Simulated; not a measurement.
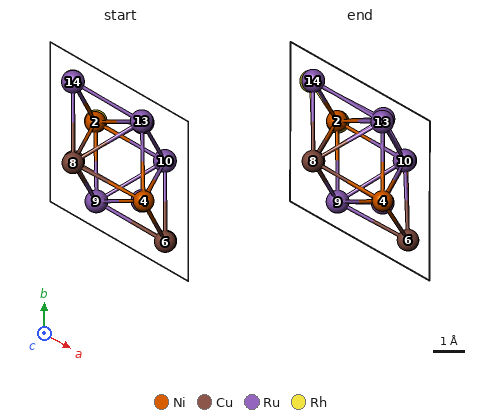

The structure of crystalline Cu2Ni2Ru3Rh (a generated structure, set up in P1) (coarse preliminary run) before (left) and after (right) a relaxation, at one scale.

Style: ball-and-stick. Shown: the cell of the calculation, along the c axis.

Case: elements placed on the hcp lattice at random.

Level of theory: DFT PBE, scalar-relativistic, plane waves, PAW. (plane-wave cutoff 420 eV; k-point mesh 3 × 3 × 2; occupations gaussian; smearing width 0.1 eV; mesh shifted by (0, 0, 0.5); collinear spin; cell and atoms relaxed; force threshold 0.04 eV/Å; at most 50 steps)

### Summarise the run.

After 5 accepted moves (6 points after the start) the energy has fallen by 13.0 meV per atom. Largest force component: 0.84 eV/Å at the start, 0.02 eV/Å at the end. Pressure: 3.40 GPa at the start and 0.02 GPa at the end. The SCF was repeated once at an unchanged geometry on a basis and grid sized afresh for the cell, which shifted the energy by 0.1 meV per atom at most. The atom that moves furthest relative to the cell is a Ru atom (0.11 Å roughly along [−1 3 −1]). Largest moves by element: Ru 0.11 Å, Cu 0.10 Å, Rh 0.08 Å, Ni 0.07 Å. The volume changes by +1.3 %, with a 5.266 → 5.288 Å (+0.4 %), b 5.266 → 5.263 Å (−0.1 %), c 8.426 → 8.461 Å (+0.4 %), α 90.0° → 89.8°, β 90.0° → 90.2°, γ 120.0° → 119.4°. Among the contacts that change: Ru–Ru 2.682 → 2.500 Å, Ru–Ru 2.584 → 2.764 Å, Ru–Ru 2.538 → 2.640 Å, Rh–Ru 2.555 → 2.647 Å. The space group stays P1 (No. 1). The program noted that the starting moments weren't kept.

Limits of the set-up: the k-point mesh is coarse for a cell with partly filled bands.

Time and hardware: the PBE cell relaxation behind this (16 atoms in its input) took 11 min of wall time on 4 threads of AMD EPYC 7R43 (Zen 3), with a peak memory of 1.3 GiB. Launch command: `dft run input.yaml --threads 4 --pin off --max-ram 9216MiB --backend cpu --events-out ev --progress --plain --runs-dir out`. The host was shared, and the program was a development build.
